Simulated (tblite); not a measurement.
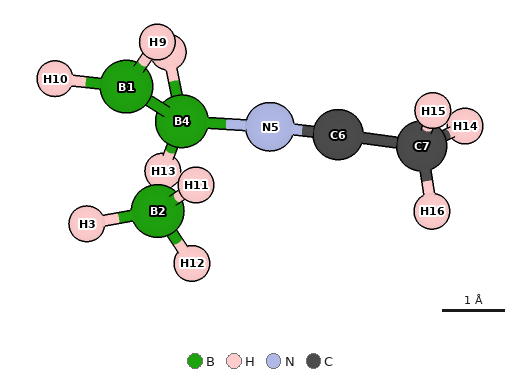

**Figure 1.** The structure (ball-and-stick view, seen at a tilt; atoms are numbered from 1 in the order of the input). Bond lengths as drawn: B–B 1.70 Å, B–H 1.17 to 1.21 Å, B–N 1.45 Å, C–C 1.43 Å, C–H 1.09 Å and C–N 1.15 Å.

**C$_{2}$H$_{10}$B$_{3}$N: relaxed scan**

- system: C$_{2}$H$_{10}$B$_{3}$N (B3H7(NCMe))
- method: GFN2-xTB relaxed scan under a harmonic restraint, gas phase (tblite 0.8.0)

## The input
```
{"job": {"xc": "GFN2-xTB", "basis": "xTB", "coordinate": [["d", [2, 0], 1], ["d", [10, 0], -1]], "kind": "drive"}, "charge": 0, "multiplicity": 1}
B     -2.028617     0.318739     0.340352
B     -0.776157    -1.065304     1.380467
H     -1.748990    -1.552915     1.826465
B     -1.072153    -0.383397    -0.870238
N      0.292902     0.096338    -0.891326
C      1.382115     0.460769    -0.786589
C      2.729279     0.902845    -0.597893
H     -1.720984     0.359814    -1.570339
H     -1.786262     1.402750     0.720835
H     -3.155615    -0.000068     0.392816
H     -0.302327    -0.152485     1.954181
H      0.015159    -1.849995     0.998708
H     -1.108142    -1.490126    -1.284461
H      3.208413     1.113135    -1.554691
H      2.738821     1.805331     0.013815
H      3.290571     0.123222    -0.082550
```

The first line tells a small driver script what to run in tblite; the rest is the geometry in Å.

Launch command:
```bash
OMP_NUM_THREADS=1 python <driver script> task.json out
```

## Log
```
point  coordinate     E/eV
  0      0.160     -433.48457
  1      0.330     -433.53876
  2      0.492     -433.61567
  3      0.652     -433.70481
  4      0.810     -433.79885
  5      0.962     -433.88582
  6      1.109     -433.94933
  7      1.252     -433.97663
```

## Summary

| quantity | value |
| --- | --- |
| outcome | converged |
| hardware | 1 CPU thread, shared host |
| wall time | 1.2 s |
| peak memory | 0.18 GiB |

Hardware used: one thread of Arm Neoverse V1. The machine was shared with other jobs.
